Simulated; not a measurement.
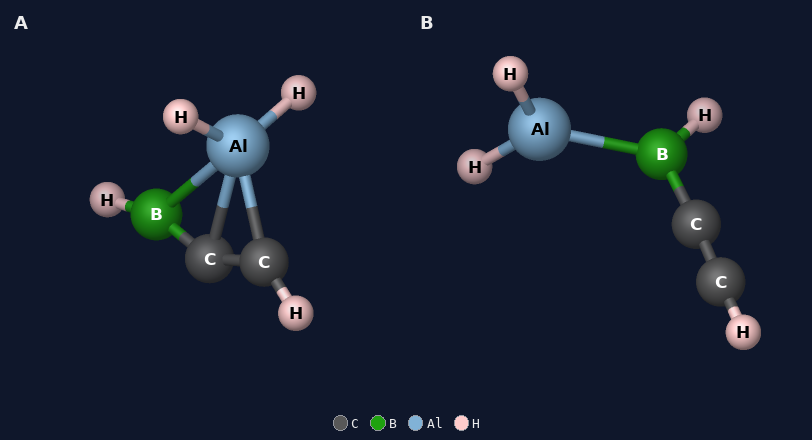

2 stationary structures of one formula. Geometries: PBE0-D4/def2-TZVP. Electronic energies: RHF-CCSD(T) (frozen core)/def2-TZVPP, without zero-point energy. No frequency run is at hand to confirm each as a minimum. Each is one conformer, not always the lowest.

**Which is lowest in energy, and by how much?**

A is lowest (Cs); B lies 13.3 kJ/mol above it (Cs).

Give E(B) − E(A) in kJ/mol at these levels too: PBE0-D4/def2-TZVPP; RHF-CCSD(T) (frozen core)/def2-TZVPP; PBE0-D4/def2-TZVP; PBE-D4/def2-TZVPP; ωB97M-V/def2-TZVPP; r2SCAN-D4/def2-TZVPP; B3LYP-D4/def2-TZVPP.

```
                               level  E(B) − E(A) (kJ/mol)
                  PBE0-D4/def2-TZVPP                 +24.3
RHF-CCSD(T) (frozen core)/def2-TZVPP                 +13.3
                   PBE0-D4/def2-TZVP                 +24.2
                   PBE-D4/def2-TZVPP                 +26.8
                  ωB97M-V/def2-TZVPP                 +20.0
                r2SCAN-D4/def2-TZVPP                 +32.6
                 B3LYP-D4/def2-TZVPP                 +10.8
```

Time and hardware: 14 timed runs behind this (inputs of 8 atoms) needed 1.9 to 58 s of wall time each (median 4.2 s), on 2 threads of Arm Neoverse V2. For example: PBE-D4/def2-TZVPP (2 runs), 1.9 s each; PBE0-D4/def2-TZVP relaxation, 58 s. This isn't a like-for-like benchmark. The hosts were shared, and the program was a development build.
